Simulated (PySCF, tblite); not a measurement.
# C₄H₈GeO₃S: geometry, infrared bands and NMR shifts

Aim: predict the infrared bands and NMR shifts of C₄H₈GeO₃S (`O=S(=O)(O)C1=C[CH2][GeH2][CH2]1`).

Computed with tblite 0.8.0 and PySCF 2.14.0, with density-fitted response routines of our own, on a single molecule in the gas phase. Atoms are numbered from 0 throughout.

## Step 1: The starting structure

17 atoms, charge 0, multiplicity 1; geometry from: force field or distance geometry start.

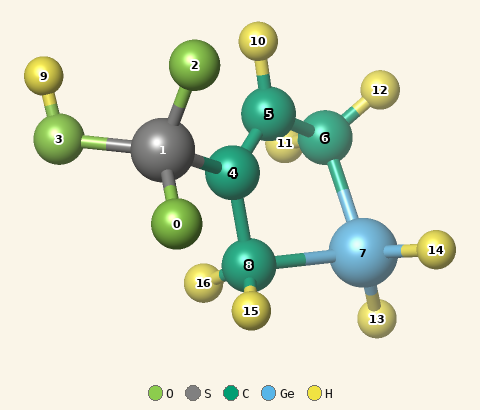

The starting geometry (oxygen green, sulfur grey, carbon teal, germanium blue, hydrogen yellow), atoms numbered.

## Step 2: Relaxing the molecule with GFN2-xTB

The job: settings as JSON, then the geometry in Å.

```
{"job": {"kind": "relax", "xc": "GFN2-xTB", "basis": "xTB"}, "charge": 0, "multiplicity": 1}
O      2.248300    -0.462300    -1.903600
S      2.160700    -0.045200    -0.464300
O      2.635500     1.361100    -0.286500
O      3.014300    -1.038700     0.547600
C      0.404400    -0.032700    -0.047200
C     -0.106000     0.772500     0.774100
C     -1.545500     0.731500     1.047400
Ge    -2.185700    -0.027500    -0.615000
C     -0.478900    -1.006300    -0.725100
H      3.523400    -0.475400     1.186900
H      0.517600     1.541600     1.333700
H     -1.756400     0.016700     1.898000
H     -1.967200     1.744300     1.272400
H     -3.394500    -0.948400    -0.477700
H     -2.255700     0.998600    -1.760200
H     -0.213400    -1.257000    -1.738900
H     -0.607900    -1.860800    -0.051500
```

Command:

```bash
> OMP_NUM_THREADS=1 python probes_run.py task.json out
```

This one command runs all jobs of the session in turn.

The log of the run:

```text
step      E/eV     max force
  0    -814.80232    5.818
  1    -815.23130    4.225
  2    -815.45192    1.150
  3    -815.51729    0.751
  4    -815.59253    1.170
  5    -815.64266    0.543
  6    -815.66238    0.535
  7    -815.68336    0.454
  8    -815.69963    0.503
  9    -815.71329    0.470
 10    -815.72135    0.245
 11    -815.72645    0.229
 12    -815.73019    0.186
 13    -815.73311    0.126
 14    -815.73480    0.092
 15    -815.73575    0.089
 16    -815.73660    0.083
 17    -815.73761    0.075
 18    -815.73873    0.094
 19    -815.73987    0.094
 20    -815.74107    0.090
 21    -815.74261    0.114
 22    -815.74480    0.155
 23    -815.74775    0.175
 24    -815.75132    0.143
 25    -815.75518    0.163
 26    -815.75889    0.190
 27    -815.76187    0.150
 28    -815.76373    0.103
 29    -815.76482    0.109
 30    -815.76584    0.110
 31    -815.76736    0.137
 32    -815.76958    0.159
 33    -815.77230    0.135
 34    -815.77510    0.136
 35    -815.77760    0.164
 36    -815.78120    0.226
 37    -815.78515    0.196
 38    -815.79191    0.132
 39    -815.79408    0.135
 40    -815.79721    0.124
 41    -815.79952    0.110
 42    -815.80214    0.118
 43    -815.80384    0.098
 44    -815.80515    0.093
 45    -815.80579    0.090
 46    -815.80657    0.064
 47    -815.80705    0.048
 48    -815.80783    0.053
 49    -815.80843    0.069
 50    -815.80932    0.074
 51    -815.81003    0.065
 52    -815.81063    0.054
 53    -815.81115    0.046
 54    -815.81176    0.071
 55    -815.81239    0.077
 56    -815.81294    0.062
 57    -815.81341    0.052
 58    -815.81387    0.048
 59    -815.81436    0.081
 60    -815.81487    0.084
 61    -815.81525    0.057
 62    -815.81558    0.058
 63    -815.81595    0.045
 64    -815.81651    0.044
 65    -815.81685    0.048
 66    -815.81748    0.047
 67    -815.81793    0.047
 68    -815.81841    0.055
 69    -815.81896    0.086
 70    -815.81963    0.080
 71    -815.82062    0.064
 72    -815.82150    0.061
 73    -815.82205    0.051
 74    -815.82259    0.075
 75    -815.82299    0.068
 76    -815.82340    0.055
 77    -815.82373    0.036
 78    -815.82404    0.038
 79    -815.82428    0.042
 80    -815.82461    0.054
 81    -815.82488    0.047
 82    -815.82508    0.036
 83    -815.82522    0.038
 84    -815.82536    0.028
 85    -815.82553    0.030
 86    -815.82568    0.027
 87    -815.82579    0.025
 88    -815.82587    0.027
 89    -815.82595    0.023
 90    -815.82605    0.023
 91    -815.82615    0.026
 92    -815.82628    0.028
 93    -815.82643    0.031
 94    -815.82662    0.035
 95    -815.82682    0.033
 96    -815.82699    0.079
 97    -815.82719    0.032
 98    -815.82736    0.027
 99    -815.82754    0.018
100    -815.82759    0.020
101    -815.82768    0.023
102    -815.82777    0.034
103    -815.82791    0.030
104    -815.82804    0.048
105    -815.82812    0.020
106    -815.82816    0.025
107    -815.82819    0.016
108    -815.82824    0.015
109    -815.82830    0.027
110    -815.82837    0.029
111    -815.82842    0.021
112    -815.82845    0.014
113    -815.82848    0.010
114    -815.82850    0.011
115    -815.82853    0.014
116    -815.82855    0.013
117    -815.82858    0.019
118    -815.82863    0.026
119    -815.82872    0.028
120    -815.82879    0.022
121    -815.82883    0.011
122    -815.82884    0.010
```

Step by step: (not every step is listed)

```
step  energy from step 0 (eV)  largest force (eV/Å)
   0                   0.0000                5.8181
   1                  -0.4290                4.2249
   2                  -0.6496                1.1499
   3                  -0.7150                0.7511
   4                  -0.7902                1.1701
   5                  -0.8403                0.5426
   6                  -0.8601                0.5350
   7                  -0.8810                0.4540
   8                  -0.8973                0.5027
  18                  -0.9364                0.0941
  28                  -0.9614                0.1034
  38                  -0.9896                0.1318
  48                  -1.0055                0.0529
  58                  -1.0115                0.0481
  68                  -1.0161                0.0550
  78                  -1.0217                0.0382
  88                  -1.0236                0.0268
  98                  -1.0250                0.0271
 108                  -1.0259                0.0154
 117                  -1.0263                0.0189
 118                  -1.0263                0.0258
 119                  -1.0264                0.0277
 120                  -1.0265                0.0218
 121                  -1.0265                0.0114
 122                  -1.0265                0.0098
```

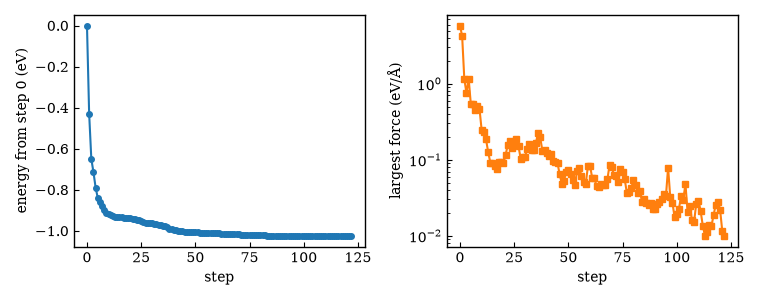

Energy and largest force along the relaxation.

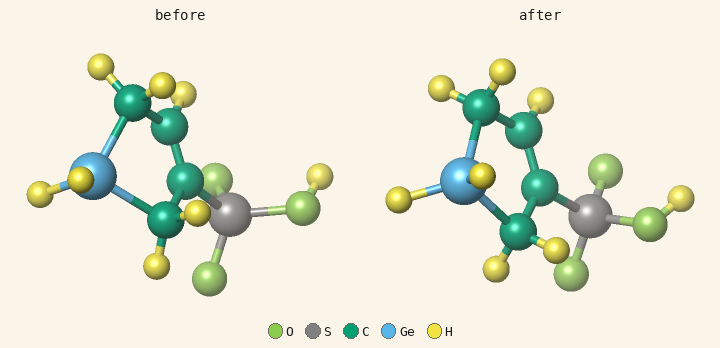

The geometry before (left) and after (right).

Close pairs (by a distance rule), those that changed most:

```
   bond  before (Å)  after (Å)  change (Å)
  O0–S1       1.501      1.426      -0.075
  S1–O2       1.495      1.434      -0.061
  C4–C5       1.258      1.318      +0.060
 C5–H10       1.137      1.080      -0.058
 C6–Ge7       1.936      1.993      +0.056
 C6–H11       1.131      1.091      -0.040
  S1–C4       1.805      1.765      -0.040
Ge7–H14       1.539      1.504      -0.035
```

The next job starts from the end point, and lists it.

## Step 3: Infrared spectrum with GFN2-xTB

The job: settings as JSON, then the geometry in Å.

```
{"job": {"kind": "ir", "xc": "GFN2-xTB", "basis": "xTB"}, "charge": 0, "multiplicity": 1}
O      2.499435    -0.111357    -1.746689
S      2.198401     0.028099    -0.359679
O      2.879980     1.027543     0.410027
O      2.496455    -1.393248     0.372414
C      0.450427     0.125475    -0.131643
C     -0.066285     0.975162     0.734051
C     -1.552165     1.021492     0.916919
Ge    -2.202580    -0.345012    -0.379227
C     -0.358443    -0.804855    -0.954208
H      3.069576    -1.232642     1.122589
H      0.572754     1.635551     1.300575
H     -1.809161     0.795784     1.952454
H     -1.924219     2.025961     0.713827
H     -2.956496    -1.484107     0.254650
H     -3.081903     0.212184    -1.464748
H     -0.153508    -0.630031    -2.009771
H     -0.069266    -1.833968    -0.741452
```

The log of the run:

```text
mode    cm-1     km/mol
  1      31.7      2.08
  2      48.2      2.69
  3     112.0      1.47
  4     123.1      3.07
  5     169.9    101.13
  6     223.6     19.89
  7     263.4      2.71
  8     315.2      0.00
  9     386.3     11.42
 10     393.1     27.94
 11     410.2     23.34
 12     416.9      7.86
 13     464.1     76.98
 14     513.0      1.86
 15     525.9    182.01
 16     599.8     23.57
 17     622.6    261.98
 18     629.6      3.77
 19     711.6    367.32
 20     719.5    171.83
 21     771.9      1.24
 22     825.8     78.54
 23     837.7    144.01
 24     840.1      1.69
 25     875.3    148.06
 26    1011.8     16.11
 27    1030.4     25.28
 28    1069.7      0.43
 29    1077.6     13.83
 30    1129.5    392.83
 31    1162.3     11.11
 32    1192.3     26.78
 33    1254.1      3.92
 34    1281.4    467.58
 35    1424.3      5.20
 36    1431.2     25.50
 37    1726.4     25.97
 38    1945.4    241.15
 39    2013.6    470.86
 40    2957.5     18.88
 41    2966.7     10.94
 42    2978.9     10.51
 43    2990.3      7.25
 44    3085.8     13.11
 45    3619.5     62.35
```

The strongest bands and the atoms that carry them (share of the mass-weighted mode):

```
cm⁻¹  km/mol                                  atoms
 526   182.0     S1 27 %, O2 15 %, O0 15 %, C6 13 %
 623   262.0  H13 22 %, H14 20 %, C8 13 %, Ge7 11 %
 712   367.3                       O3 50 %, S1 36 %
 720   171.8  C6 18 %, H12 16 %, H11 15 %, H16 10 %
1130   392.8              O2 33 %, O0 24 %, S1 22 %
1281   467.6              S1 44 %, O0 33 %, O2 22 %
1945   241.2                     H13 59 %, H14 40 %
2014   470.9                     H14 58 %, H13 40 %
```

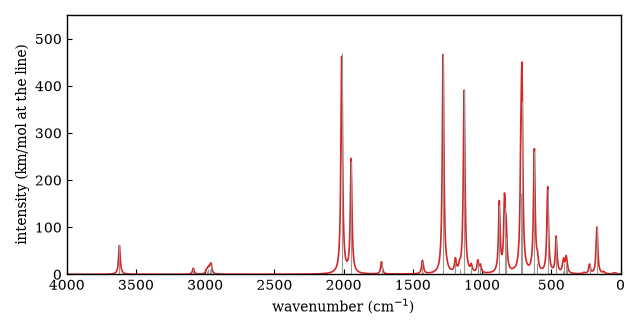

The infrared spectrum from these modes, unscaled. Lines are broadened to a width of 14 cm⁻¹ (Lorentzian).

## Step 4: NMR shieldings: PBE0/pcSseg-1

Same as in step 3 but for these lines:

```diff
@@ -1,2 +1,2 @@
-{"job": {"kind": "ir", "xc": "GFN2-xTB", "basis": "xTB"}, "charge": 0, "multiplicity": 1}
+{"job": {"kind": "nmr", "xc": "PBE0", "basis": "pcSseg-1"}, "charge": 0, "multiplicity": 1}
 O      2.499435    -0.111357    -1.746689
```

With the program's defaults for keys left out, this is: GIAO PBE0/pcSseg-1 NMR shielding, non-relativistic, gas phase.

The log of the run:

```text
coarse grid: 69768 points
cycle   1  E = -2856.6157854246  dE =  1.536e+00  |g| = 1.488e+00  |ddm| = 4.279e+00
cycle   2  E = -2856.0946864851  dE =  5.211e-01  |g| = 2.250e+00  |ddm| = 2.946e+00
cycle   3  E = -2856.9003964822  dE = -8.057e-01  |g| = 3.738e-01  |ddm| = 2.212e+00
cycle   4  E = -2856.9240918714  dE = -2.370e-02  |g| = 1.181e-01  |ddm| = 3.998e-01
cycle   5  E = -2856.9264620836  dE = -2.370e-03  |g| = 3.400e-02  |ddm| = 1.057e-01
cycle   6  E = -2856.9266881956  dE = -2.261e-04  |g| = 8.140e-03  |ddm| = 3.393e-02
cycle   7  E = -2856.9267007782  dE = -1.258e-05  |g| = 2.982e-03  |ddm| = 9.908e-03
cycle   8  E = -2856.9267024916  dE = -1.713e-06  |g| = 1.002e-03  |ddm| = 3.259e-03
final grid: 146216 points
cycle   9  E = -2856.9267633566  dE =  4.451e-07  |g| = 1.896e-03  |ddm| = 3.197e-03
cycle  10  E = -2856.9267613283  dE =  2.028e-06  |g| = 3.762e-03  |ddm| = 4.702e-03
cycle  11  E = -2856.9267640294  dE = -2.701e-06  |g| = 1.966e-04  |ddm| = 3.208e-03
cycle  12  E = -2856.9267640355  dE = -6.177e-09  |g| = 2.596e-05  |ddm| = 1.593e-04
cycle  13  E = -2856.9267640357  dE = -1.269e-10  |g| = 8.505e-06  |ddm| = 2.754e-05
converged SCF energy = -2856.9267640357

GIAO shielding tensors (ppm)
atom      isotropic    diamagn.    paramagn.     s11        s22        s33       span
  0 O      106.859     398.713    -291.854     71.524    101.441    147.612     76.088
  1 S      192.900    1049.660    -856.759     42.219    161.431    375.052    332.833
  2 O      121.793     401.361    -279.569     69.755    141.755    153.867     84.112
  3 O      127.264     393.245    -265.981     28.215     66.114    287.463    259.247
  4 C       36.012     273.639    -237.627    -51.533     68.738     90.832    142.365
  5 C       40.729     255.796    -215.067    -57.092     35.630    143.648    200.740
  6 C      168.080     254.158     -86.077    153.403    158.344    192.495     39.092
  7 Ge    1442.739    2754.181   -1311.442   1304.212   1446.156   1577.848    273.636
  8 C      171.938     250.212     -78.274    157.684    164.078    194.052     36.368
  9 H       27.303      30.185      -2.882     22.429     22.674     36.805     14.376
 10 H       24.752      34.411      -9.659     21.418     24.285     28.554      7.136
 11 H       29.631      30.488      -0.857     24.440     26.879     37.574     13.135
 12 H       29.549      30.142      -0.594     24.288     26.847     37.511     13.223
 13 H       27.169      28.736      -1.567     20.795     21.450     39.263     18.468
 14 H       27.185      28.749      -1.565     20.722     21.467     39.364     18.642
 15 H       29.354      31.046      -1.693     22.965     28.692     36.404     13.439
 16 H       29.549      30.862      -1.314     23.753     28.837     36.056     12.303
```

Run time: 92 s. Hardware: 1 thread of Arm Neoverse N1, shared host; peak memory 1.1 GiB.

Shifts follow as δ = σ(reference) − σ, with reference shieldings (ppm) from runs at the same level and on the same kind of geometry: ¹H TMS 31.72, ¹³C TMS 186.9, ¹⁷O H2O 336.1, ³³S CS2 504, ⁷³Ge GeMe4 1331. The references are single molecules in the gas phase, so shifts against H2O, NH3, PH3, H3PO4 or CFCl3 are not on the usual liquid scales and can be off by tens of ppm. Atoms listed in one row are averaged.

```
   atoms                                                  environment  σ (ppm)  δ (ppm)
      C4                              fully substituted alkene carbon     36.0    150.9
      C5                                                    alkene CH     40.7    146.2
      C6                                 allylic sp3 CH2 bonded to Ge    168.1     18.8
      C8                                 allylic sp3 CH2 bonded to Ge    171.9     15.0
     H10                                     hydrogen on an alkene CH    24.75     6.96
H13, H14  hydrogen on a germanium bonded to 2 C, in a 5-membered ring    27.18     4.54
      H9                            hydrogen on an oxygen bonded to S    27.30     4.41
H15, H16                  hydrogen on an allylic sp3 CH2 bonded to Ge    29.45     2.27
H11, H12                  hydrogen on an allylic sp3 CH2 bonded to Ge    29.59     2.13
  O0, O2                                                   S=O oxygen    114.3    221.8
      O3                                        oxygen bonded to S, H    127.3    208.8
      S1                                              sulfonyl sulfur      193      311
     Ge7           germanium bonded to 2 C, 2 H, in a 5-membered ring     1443     -112
```

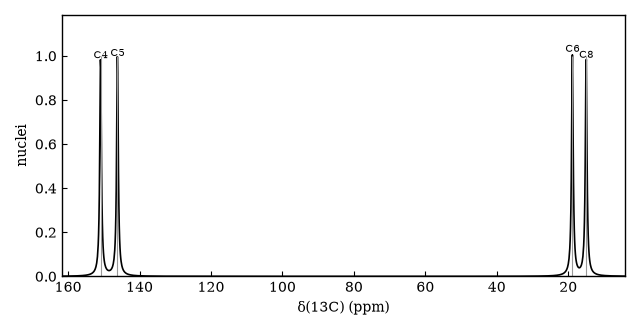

¹³C lines at the computed shifts, without couplings. Lines are broadened to a width of 0.54 ppm (Lorentzian).

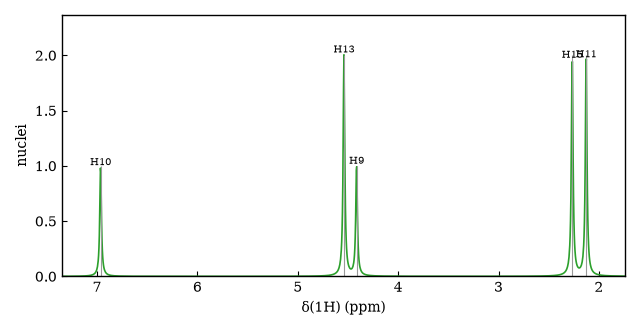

¹H lines at the computed shifts, without couplings. Lines are broadened to a width of 0.02 ppm (Lorentzian).

Charges from the same density, by scheme (e):

```
 atoms  Mulliken    IAO  Hirshfeld  ESP fit
O0, O2     -0.51  -0.87      -0.30    -0.48
    S1      1.32   2.16       0.55     1.01
    O3     -0.46  -0.74      -0.22    -0.57
    C4     -0.57  -0.24      -0.04    -0.16
    C5      0.02  -0.11      -0.03    -0.03
    C6     -0.44  -0.51      -0.15    -0.22
   Ge7      0.48   0.63       0.36     0.30
    C8     -0.36  -0.52      -0.16    -0.22
```

Mulliken charges:

O0 -0.49; S1 1.32; O2 -0.53; O3 -0.46; C4 -0.57; C5 0.02; C6 -0.44; Ge7 0.48; C8 -0.36; H9 0.26; H10 0.11; H11 0.16; H12 0.17; H13 -0.01; H14 0.00; H15 0.18; H16 0.17

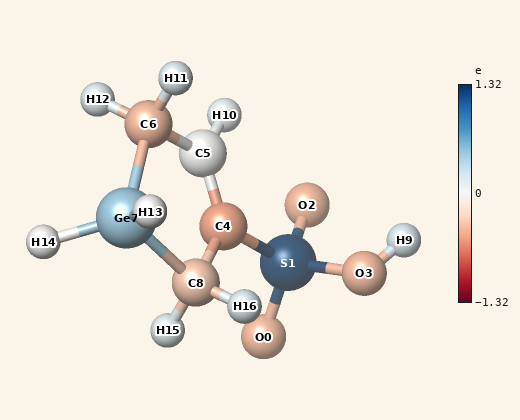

Mulliken charges, as colours on the atoms.

Mayer bond orders: O0–S1 1.83, S1–O2 1.77, S1–O3 0.94, S1–C4 0.92, C4–C5 1.80, C5–C6 1.00, C6–Ge7 0.93, Ge7–C8 0.91, C8–C4 0.98.

Ring of atoms C4, C5, C6, Ge7, C8: NICS(0) -3.5, NICS(1) -3.1, NICS(1)zz -0.6 ppm (means of both faces).

## Step 5: Results

| quantity | value |
| --- | --- |
| strongest single infrared mode (GFN2-xTB) | 2014 cm⁻¹, 471 km/mol |
| zero-point energy (GFN2-xTB) | 70.3 kcal/mol |
| ¹³C shifts against TMS (PBE0/pcSseg-1) | 150.9, 146.2, 18.8, 15.0 ppm |
| ¹H shifts against TMS (PBE0/pcSseg-1, means over atoms taken as alike) | 6.96, 4.54, 4.41, 2.27, 2.13 ppm |
| ¹⁷O shifts against H2O (PBE0/pcSseg-1, means over atoms taken as alike) | 221.8, 208.8 ppm |
| ³³S shifts against CS2 (PBE0/pcSseg-1) | 311 ppm |
| ⁷³Ge shifts against GeMe4 (PBE0/pcSseg-1) | -112 ppm |

What this shows: The optimisation took 122 steps and gained 1.027 eV; among the close pairs (by a distance rule), O0–S1 changed most, from 1.501 to 1.426 Å. All 45 modes are real, so the xTB geometry is a minimum. The strongest single mode, at 2014 cm⁻¹, moves mainly H14 and H13. Unscaled tight-binding wavenumbers are off by several per cent, some by more. Its intensities can rank the bands wrongly. The most deshielded hydrogen is H10 (hydrogen on an alkene CH), at 6.96 ppm: olefinic region. At PBE0/pcSseg-1: Shielding is most anisotropic at S1 (span 333 ppm, paramagnetic term -857 ppm). Spin-orbit coupling is left out, which matters for shieldings and couplings at and beside the heavy atoms.
